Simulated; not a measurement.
**AlN: response to strain**

Aim: deform AlN (z strained by +1.5 % at fixed volume) and compute stress, forces and field gradients with LAPW, PAW and all-electron datasets made for the crystal.

Program: an electronic-structure code. Level of theory: DFT PBE, scalar-relativistic. These are calculated values, not measurements.

1 further run of the same task is left out (set aside as unsound or not needed).

**1. The system as given**

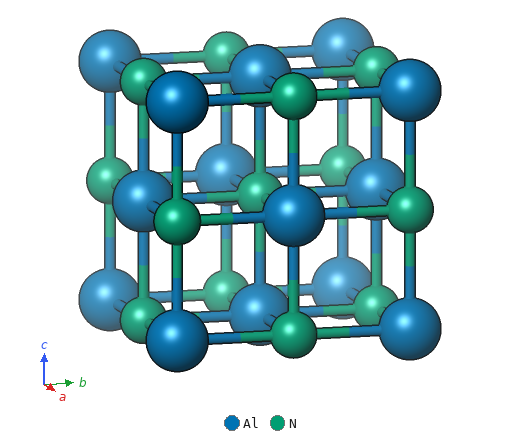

The starting structure, seen slightly off an axis (aluminium blue, nitrogen teal). Atoms on the faces are drawn again on the opposite ones. The cell drawn here is the conventional one.

Structure file:

```
Al N
1.0
     0.00000    2.03525    2.03525
     2.03525    0.00000    2.03525
     2.03525    2.03525    0.00000
Al N
1 1
Direct
  0.00000 0.00000 0.00000
  0.50000 0.50000 0.50000
```

Atoms are numbered in the order of the input: Al1, N2.

**2. The deformed structure**

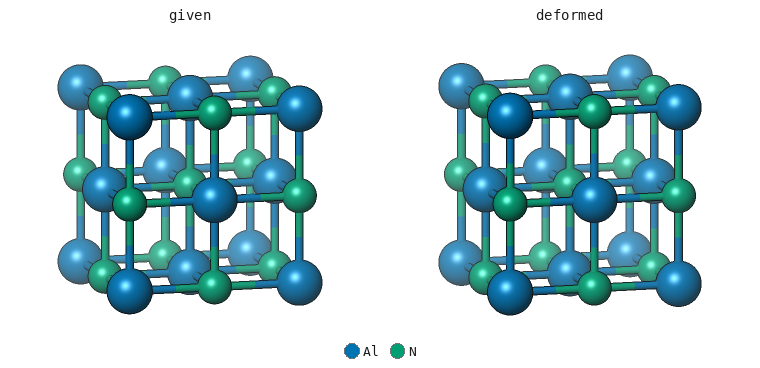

Given and deformed, at one scale.

Space group Fm-3m before, I4/mmm after.

**3. LAPW, all electrons**

Input file input.yaml:

```yaml
crystal:
  lattice:
    - [0.0, 2.020159535, 2.0657831516]
    - [2.020159535, 0.0, 2.0657831516]
    - [2.020159535, 2.020159535, 0.0]
  atoms:
    - { symbol: Al, position: [0.0, 0.0, 0.0] }
    - { symbol: "N", position: [0.5, 0.5, 0.5] }
kpoints:
  mp_grid: { grid: [14, 14, 14] }
scf:
  occupations: { method: fermi_dirac, width: 0.03 }
hamiltonian:
  xc: pbe
  pseudopotentials: { kind: all_electron, lapw: { basis_error: 0.00025 } }
output:
  forces: true
  stress: true
  eigenvalues: true
```

The run is started by

```bash
$ dft run input.yaml --threads 1 --pin off --max-ram 2048MiB --backend cpu --events-out ev --progress --plain --runs-dir out
```

Standard output, cut to the lines that bear on the results:

```text
LAPW: plane waves up to 10.048 Å⁻¹, error target 2.5e-4 eV per atom; small_component_spin mean_spin; N in spheres of 0.976 Å, 7 of its electrons in bands, Dirac shells []; Al in spheres of 1.044 Å, 11 of its electrons in bands, Dirac shells []
[...]
Pseudopotentials: kind: all_electron
Pseudopotential: Al, LAPW, valence charge 11, Koelling and Harmon's equation, gaussian nucleus
Pseudopotential: N, LAPW, valence charge 7, Koelling and Harmon's equation, gaussian nucleus
Functional definition: PBE
[...]
Crystal: 2 atoms, lattice volume = 16.861 Å³
Basis set: ecut = 384.6804678847744 eV, 283 PW (Γ), exchange–correlation at level 2
Bands: 13, of which v1, the nominal top of the filled ones, is band 9 counted from 1 (8 counted from 0)
Symmetry: 16 space group operations
Space group: I4/mmm (ITA 139), of the structure as read, at distance tolerance 2.6e-5 Å
k-points: 244 of 2744
[...]
SCF iter   1: F=—  HF=-8101.812129 eV  |F-HF|=—  |Δ(HF+E_count)|=         —  Δρ=1.38e-1  dr2=3.34e0  ethr=1.86e-2  ⟨swp⟩=2.0  Hψ=22458  notcnv=0
[...]
the basis was enlarged: its passes take 463.2 KiB over the memory plan, 1 of 1 planned eigensolver slots
[...]
SCF iter   7: F=-8100.066048 eV  HF=-8100.066048 eV  |F-HF|=2.64e-11  |Δ(HF+E_count)|=   1.25e-7  Δρ=2.10e-6  dr2=6.00e-10  ethr=3.00e-10  ⟨swp⟩=2.7  Hψ=8871  notcnv=0
[...]
SCF converged after 7 iterations
Free energy (F): -8100.066048 eV
[...]
E sigma→0 (E₀):  -8100.066048 eV
Fermi energy:    15.066454 eV
[...]
--- Forces (eV/Å), atoms counted from 1 ---
  atom   1  Al    -0.00000000     0.00000000    -0.00000000
  atom   2  N      0.00000000     0.00000000     0.00000000
[...]
--- Stress (GPa, compression-positive) ---
        2.120189       0.000000       0.000000
        0.000000       2.120189       0.000000
        0.000000       0.000000      -3.387614
  P = ⅓ Tr σ = 0.2843 GPa (2.843 kbar)
--- Band table (eV; the first three rows and the last of 244) ---
  k-point 0: bands = ["-361.6678", "-89.1897", "-50.6590", "-50.6436", "-50.6436", "-4.5313", "12.7838", "12.7838", "12.9401", "18.2271", "24.7371", "25.0327", "25.0327"]
[...]
```

It took 29 s on 1 thread, shared host.

In short: pressure 0.28 GPa; gap on the k mesh 4.27 eV.

**4. PAW with frozen cores**

Edit input.yaml of step 3 so:

```diff
@@ -14,3 +14,3 @@
   xc: pbe
-  pseudopotentials: { kind: all_electron, lapw: { basis_error: 0.00025 } }
+  pseudopotentials: { kind: paw }
 output:
@@ -19 +19,6 @@
   eigenvalues: true
+  efg: { contact_densities: true }
+  write_density: true
+  write_potential: true
+  elf: true
+  volumetric_format: npy
```

The run is started by

```bash
$ dft run input.yaml --threads 1 --pin off --max-ram 2048MiB --backend cpu --events-out ev --progress --plain --runs-dir out
```

Standard output:

```text
Engine: dft
Pseudopotentials: kind: paw
Pseudopotential: Al, paw, valence charge 3, recommended cutoff 420 eV (normal)
Pseudopotential: N, paw, valence charge 5, recommended cutoff 420 eV (normal)
Functional definition: PBE
  parameter kappa = 0.804
  parameter beta = 0.06672455060314922
  exchange = pbe_x(kappa = kappa, mu = beta*pi^2/3)
  correlation = pbe_c(beta = beta)
Crystal: 2 atoms, lattice volume = 16.861 Å³
Basis set: ecut = 420 eV, 331 PW (Γ), exchange–correlation on 40×40×40 points (8 copies of the dense FFT grid, shifted against one another)
Bands: 8, of which v1, the nominal top of the filled ones, is band 4 counted from 1 (3 counted from 0)
Symmetry: 16 space group operations
Space group: I4/mmm (ITA 139), of the structure as read, at distance tolerance 2.6e-5 Å
k-points: 244 of 2744
Non-local potential: Al, projectors of the file, l = 0: 2, l = 1: 2, l = 2: 1
Non-local potential: N, projectors of the file, l = 0: 2, l = 1: 2, l = 2: 1
PAW form: soft (Blöchl's): semilocal exchange-correlation on the pseudo side does not see the compensation charge
PAW one-centre angular grid: Al, 110 points (default); XC on 64 Gauss nodes
PAW one-centre angular grid: N, 110 points (default); XC on 64 Gauss nodes
Initial density: superposition of atomic densities (neutral atoms: chi_scale 0, normalization atom), corrected by the library's trained network
Initial wavefunctions: pseudopotential atomic-orbital guess
Functional: x = pbe(κ = 0.804, μ = 0.2195149727645171), c = pbe(β = 0.06672455060314922)
SCF iter   1: F=—  HF=-923.912251 eV  |F-HF|=—  |Δ(HF+E_count)|=         —  Δρ=1.26e-3  dr2=6.44e-5  ethr=1.77e-3  ⟨swp⟩=4.5  Hψ=13466  notcnv=0
preconditioner: auto → none  [insulator: Δε(μ)=4.270 eV  Ē_g=16.575 eV  σ=0.030 eV  W_gap=1.00  n_scr=0 (ndim 8)  ℏωp=25.6 eV  f_vac=0.000  D(μ)=0.00/eV (n_scr^D=0)  ε∞_Penn≈3.4]
SCF iter   2: F=—  HF=-923.912337 eV  |F-HF|=—  |Δ(HF+E_count)|=   8.61e-5  Δρ=6.45e-4  dr2=1.66e-5  ethr=8.05e-7  ⟨swp⟩=2.0  Hψ=5111  notcnv=0
SCF iter   3: F=—  HF=-923.912391 eV  |F-HF|=—  |Δ(HF+E_count)|=   5.39e-5  Δρ=1.31e-4  dr2=2.56e-6  ethr=2.07e-7  ⟨swp⟩=2.4  Hψ=2988  notcnv=0
SCF iter   4: F=—  HF=-923.912390 eV  |F-HF|=—  |Δ(HF+E_count)|=   5.95e-7  Δρ=3.23e-5  dr2=1.15e-7  ethr=3.20e-8  ⟨swp⟩=2.3  Hψ=2797  notcnv=0
iter 5 did not close the SCF: its close was put off for the readings that it lacked (scf_convergence_deferred on its scf_iter line)
SCF iter   5: F=-923.912390 eV  HF=-923.912390 eV  |F-HF|=9.67e-10  |Δ(HF+E_count)|=   2.71e-8  Δρ=1.11e-5  dr2=8.40e-9  ethr=1.44e-9  ⟨swp⟩=2.1  Hψ=2765  notcnv=0
SCF iter   6: F=-923.912390 eV  HF=-923.912390 eV  |F-HF|=6.71e-12  |Δ(HF+E_count)|=   1.74e-9  Δρ=5.16e-7  dr2=2.28e-11  ethr=1.05e-10  ⟨swp⟩=4.3  Hψ=8944  notcnv=0
SCF 1 converged in 6 iterations: F = -923.912390 eV  dr2 = 2.28e-11
SCF converged after 6 iterations
Free energy (F): -923.912390 eV
Harris-Foulkes:  -923.912390 eV  (|F-HF|=6.71e-12)
Internal energy: -923.912390 eV  (E = F + TS)
E sigma→0 (E₀):  -923.912390 eV
Fermi energy:    13.174727 eV
--- Per-component energies (eV) ---
  E_band       = 37.177048
  E_kinetic    = 162.035967
  E_local      = -171.282107  (includes V_loc(G=0)·N_el)
  E_nonlocal   = 54.109540
  E_hartree    = 62.365061
  E_xc         = -102.926048
  E_vxc        = -109.568768  (∫ρ·V_xc dr)
  E_paw        = -594.714880  (= ΣΔE_a)
  E_vpaw       = -22.847840  (= ΣTr[D̂ρ^β])
  E_aug_tail   = 0.000098  (compensation charges beyond the density's cutoff)
  E_ewald      = -333.500021
  E_smearing   = -0.000000  (= −TS)
  E_closure    = -0.000000  (closes the sum)
  Σ components = -923.912390   (vs F -923.912390, Δ=0.00e0)
--- Forces (eV/Å), atoms counted from 1 ---
  atom   1  Al    -0.00000000     0.00000000     0.00000000
  atom   2  N      0.00000000     0.00000000    -0.00000000
  max |Σ_I F_I| component: 1.10e-29 eV/Å
--- Stress (GPa, compression-positive) ---
        2.073805       0.000000       0.000000
        0.000000       2.073805       0.000000
        0.000000       0.000000      -3.435108
  P = ⅓ Tr σ = 0.2375 GPa (2.375 kbar)
--- PAW observables at the nuclei: V_zz in 10²¹ V/m², potentials from the cell's mean, atoms counted from 1 ---
  atom   1  Al V_zz =    +0.772703   η = 0.0000   by run symmetry: allowed
            electrostatic potential = -1233.511750 V   contact ρ = 10078.913325 e/Å³
  atom   2  N  V_zz =    +0.221806   η = 0.0000   by run symmetry: allowed
            electrostatic potential = -519.988378 V   contact ρ = 1412.654273 e/Å³
--- Band table (eV; the first three rows and the last of 244) ---
  k-point 0: bands = ["-6.4143", "10.8897", "10.8897", "11.0459", "16.3157", "22.7962", "23.0920", "23.0920"]
  k-point 1: bands = ["-6.3114", "10.3777", "10.8336", "10.9354", "16.6842", "22.4348", "23.0649", "23.2549"]
  k-point 2: bands = ["-6.0074", "9.0768", "10.6829", "10.7457", "17.3566", "21.6988", "23.3241", "23.5973"]
  k-point 243: bands = ["-2.4201", "3.6448", "8.3067", "8.3067", "15.5264", "16.4058", "24.5617", "28.0522"]
```

Wall time 4.5 s (1 thread, shared host).

This run gives: pressure 0.24 GPa; gap on the k mesh 4.27 eV; Vzz Al1 0.77 (η = 0.00), N2 0.22 (η = 0.00) (10²¹ V/m²).

The fields are shown in the conventional cell of this run's space group, carried over from its grid by interpolation.

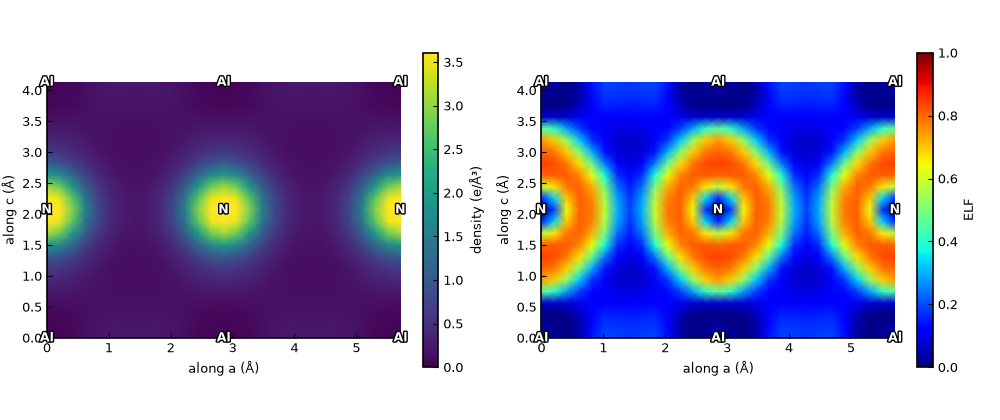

Density (left) and ELF (right) in a lattice plane of the grid's cell (edges 2.86 and 4.13 Å, at 0.000 of the third edge), which holds Al and N. Only atoms in the plane are labelled. Both are smooth fields of the valence electrons: close to the nuclei they are not physical.

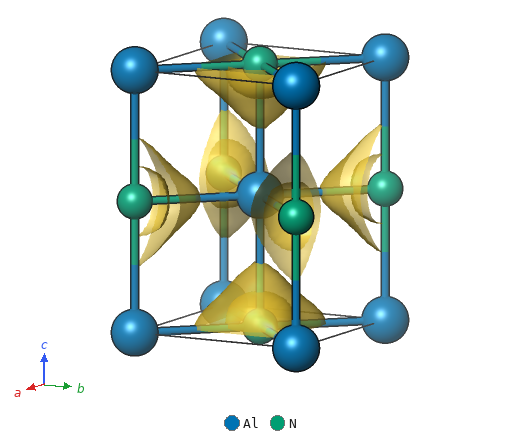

Surface of ELF = 0.79, drawn in one cell.

The highest ELF values outside the cores: 0.85 in the shell around N, 0.7 Å from N.

**5. All-electron PAW on datasets made for the crystal**

Edit input.yaml of step 4 so:

```diff
@@ -14,3 +14,3 @@
   xc: pbe
-  pseudopotentials: { kind: paw }
+  pseudopotentials: { kind: all_electron, datasets: crystal }
 output:
@@ -20,5 +20 @@
   efg: { contact_densities: true }
-  write_density: true
-  write_potential: true
-  elf: true
-  volumetric_format: npy
```

The run is started by

```bash
$ dft run input.yaml --threads 1 --pin off --max-ram 2048MiB --backend cpu --events-out ev --progress --plain --runs-dir out
```

Standard output, cut to the lines that bear on the results:

```text
[...]
Pseudopotentials: kind: all_electron
Pseudopotential: Al, paw, valence charge 11, recommended cutoff 360 eV (normal), Koelling and Harmon's equation, gaussian nucleus
Pseudopotential: N, paw, valence charge 5, recommended cutoff 360 eV (normal), Koelling and Harmon's equation, gaussian nucleus
Functional definition: PBE
[...]
Crystal: 2 atoms, lattice volume = 16.861 Å³
Basis set: ecut = 360 eV, 267 PW (Γ), exchange–correlation on 36×36×36 points (8 copies of the dense FFT grid, shifted against one another)
Bands: 8, of which v1, the nominal top of the filled ones, is band 4 counted from 1 (3 counted from 0)
Symmetry: 16 space group operations
Space group: I4/mmm (ITA 139), of the structure as read, at distance tolerance 2.6e-5 Å
k-points: 244 of 2744
[...]
--- Forces (eV/Å), atoms counted from 1 ---
  atom   1  Al    -0.00000000     0.00000000     0.00000000
  atom   2  N      0.00000000     0.00000000    -0.00000000
[...]
--- Stress (GPa, compression-positive) ---
        2.124750       0.000000       0.000000
        0.000000       2.124750       0.000000
        0.000000       0.000000      -3.382086
  P = ⅓ Tr σ = 0.2891 GPa (2.891 kbar)
  It holds what live shells' own plane waves past their cutoff add
--- PAW observables at the nuclei: V_zz in 10²¹ V/m², potentials from the cell's mean, atoms counted from 1 ---
  atom   1  Al V_zz =    +0.792860   η = 0.0000   by run symmetry: allowed
            electrostatic potential = -1233.547958 V   contact ρ = 10084.981139 e/Å³
  atom   2  N  V_zz =    +0.227301   η = 0.0000   by run symmetry: allowed
            electrostatic potential = -520.031901 V   contact ρ = 1412.899797 e/Å³
--- Band table (eV; the first three rows and the last of 244) ---
  k-point 0: bands = ["-4.5312", "12.7840", "12.7840", "12.9402", "18.2272", "24.7372"]
[...]
```

Run time: 12 s. Hardware: 1 thread, shared host.

In short: pressure 0.29 GPa; gap on the k mesh 4.27 eV; Vzz Al1 0.79 (η = 0.00), N2 0.23 (η = 0.00) (10²¹ V/m²).

**6. Side by side**

Stress (GPa, compression positive):

```
          method    xx    yy     zz    yz    xz    xy
            LAPW  2.12  2.12  -3.39  0.00  0.00  0.00
             PAW  2.07  2.07  -3.44  0.00  0.00  0.00
crystal datasets  2.12  2.12  -3.38  0.00  0.00  0.00
```

```
          method  pressure (GPa)  gap on the k mesh (eV)  Vzz Al1 (10²¹ V/m²)  Vzz N2 (10²¹ V/m²)  SCF cycles, all passes   time
            LAPW            0.28                    4.27                    –                   –                       7   29 s
             PAW            0.24                    4.27                 0.77                0.22                       6  4.5 s
crystal datasets            0.29                    4.27                 0.79                0.23                       7   12 s
```

**7. Results**

```
                                 quantity                                           value
                                 pressure  LAPW 0.28, PAW 0.24, crystal datasets 0.29 GPa
largest shear or deviatoric stress (LAPW)                                        3.67 GPa
```

**Reading.** The largest part of the stress beyond the pressure is 3.67 GPa in size, in the zz component; the atoms are carried along and not relaxed. No run of the undeformed cell stands beside it, so the pressure holds what the given cell had before the change. PAW: stress within 0.05 GPa of LAPW. Crystal datasets: stress within 0.01 GPa of LAPW.
